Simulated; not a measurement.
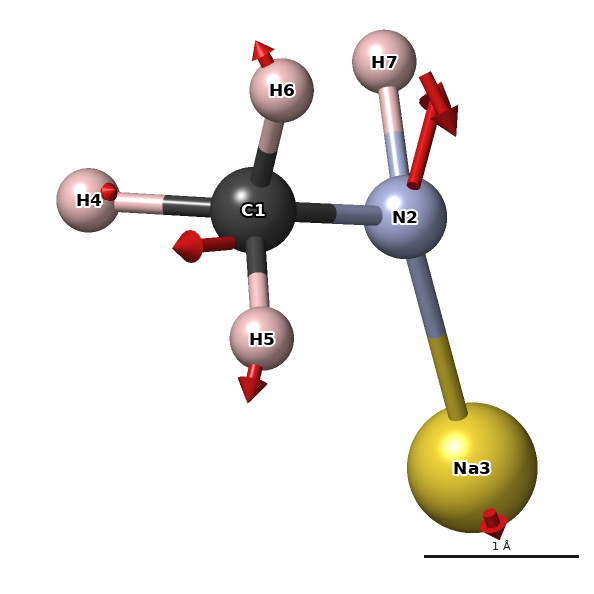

Arrows show the forces on the atoms, 0.2 Å of arrow for 1 eV/Å; forces under a tenth of the largest aren't drawn. Level of theory: PBE-D4/def2-TZVPP.

> On which atom is the force largest, and how large is it?

On N2: 4.16 eV/Å.

> Which bond do the forces act along most?

N2–H7, now 1.094 Å: the forces pull its atoms together, so a first step downhill shortens it.

List the force components in the frame of the picture (x right, y up, z towards the viewer), in eV/Å.

```
atom     Fx     Fy     Fz
  C1  −1.89  −0.17   2.12
  N2   0.91   3.41  −2.20
 Na3   0.34  −0.90  −0.67
  H4   0.31   0.12   0.40
  H5  −0.27  −1.23   0.29
  H6  −0.42   0.81   0.08
  H7   1.02  −2.06  −0.01
```

Run time: the PBE-D4/def2-TZVPP run behind this (7 atoms in its input) took 1.3 s of wall time on 4 threads (processor not recorded). The program was a development build.
